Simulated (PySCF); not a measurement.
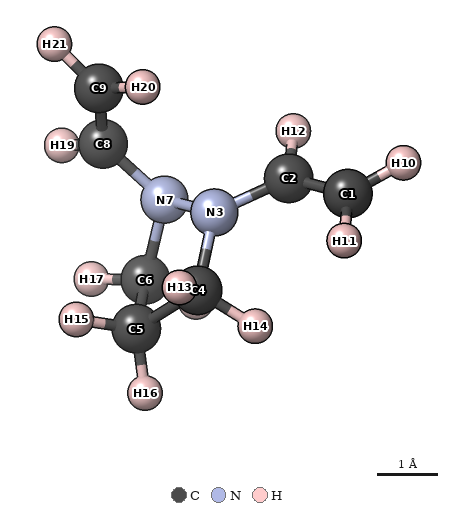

This is the input geometry for a relaxation of C7H12N2. Style: ball-and-stick. Shown at a tilt.

The start comes from GFN2-xTB. Its atoms were then displaced at random by about 0.01 Å.

Theory: PySCF 2.14.0, density-fitted response routines, PBE0-D3(BJ)/def2-SVP geometry optimisation, gas phase.

```xyz
21

C    -2.3083   -1.7640   -0.1017
C    -1.0459   -1.4691   -0.2878
N    -0.3992   -0.3468    0.1482
C    -1.0492    0.9074    0.4043
C    -0.1126    1.9913   -0.0634
C     0.8013    1.2289   -1.0137
N     0.9028   -0.0913   -0.4009
C     1.9954   -0.3726    0.4115
C     1.9490   -1.1491    1.5106
H    -2.7378   -2.6778   -0.4275
H    -3.0159   -1.0674    0.3942
H    -0.3715   -2.1775   -0.7481
H    -1.3587    1.0054    1.4598
H    -2.0289    0.9327   -0.1652
H     0.4676    2.3627    0.7902
H    -0.6198    2.8449   -0.5241
H     1.7905    1.6857   -1.1344
H     0.3221    1.1264   -1.9882
H     2.9071    0.0108    0.0329
H     1.0041   -1.5518    1.8747
H     2.8366   -1.4066    2.0063
```

> Predict the outcome.

The largest move after the best rigid fit is that of H21, 0.20 Å. Largest moves by element: H 0.20 Å, C 0.12 Å, N 0.06 Å. Some distances before and after: C9–H21 1.049 → 1.090 Å, C8–H19 1.059 → 1.095 Å, N3–N7 1.436 → 1.400 Å, C1–C2 1.310 → 1.343 Å. Among the angles between lasting bonds that change: H13–C4–H14 103.7° → 107.7°, C2–C1–H10 122.7° → 119.5°, N3–C4–C5 107.0° → 103.9°. After 8 geometry steps the energy has fallen by 0.229 eV.

Step by step:

```
step  E − E(0), eV
   0        0.0000
   1       -0.2131
   2       -0.2248
   3       -0.2180
   4       -0.2267
   5       -0.2288
   6       -0.2282
   7       -0.2290
   8       -0.2292
```

Final geometry:

```xyz
21

C    -2.3646   -1.7485   -0.1300
C    -1.0624   -1.4862   -0.3287
N    -0.3772   -0.3745    0.1085
C    -1.0626    0.8745    0.4180
C    -0.0682    1.9561   -0.0102
C     0.7861    1.2040   -1.0317
N     0.8826   -0.1272   -0.4497
C     1.9673   -0.3746    0.3989
C     1.9413   -1.0419    1.5575
H    -2.7876   -2.6800   -0.5059
H    -3.0243   -1.0783    0.4248
H    -0.4158   -2.1927   -0.8572
H    -1.3363    0.9446    1.4832
H    -1.9964    0.9247   -0.1720
H     0.5596    2.2654    0.8394
H    -0.5629    2.8494   -0.4162
H     1.7839    1.6357   -1.1867
H     0.2769    1.1402   -2.0078
H     2.9115   -0.0117   -0.0210
H     1.0063   -1.4244    1.9711
H     2.8715   -1.2323    2.0934
```

After the run, drawn alike:

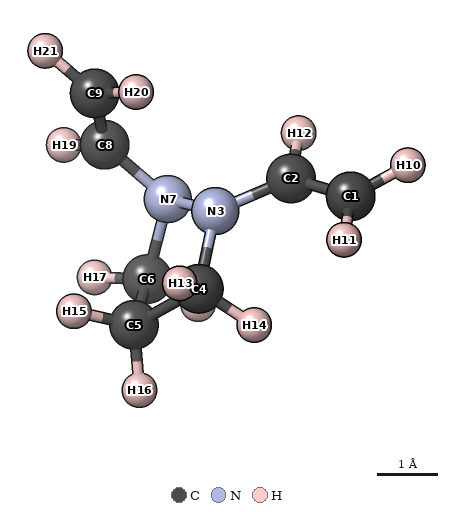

The PBE0-D3(BJ)/def2-SVP geometry optimisation behind this (21 atoms in its input) needed 1.8 min of wall time on one thread of Intel Xeon 6975P-C, with a peak memory of 0.76 GiB. The host was shared, so the time is rough.
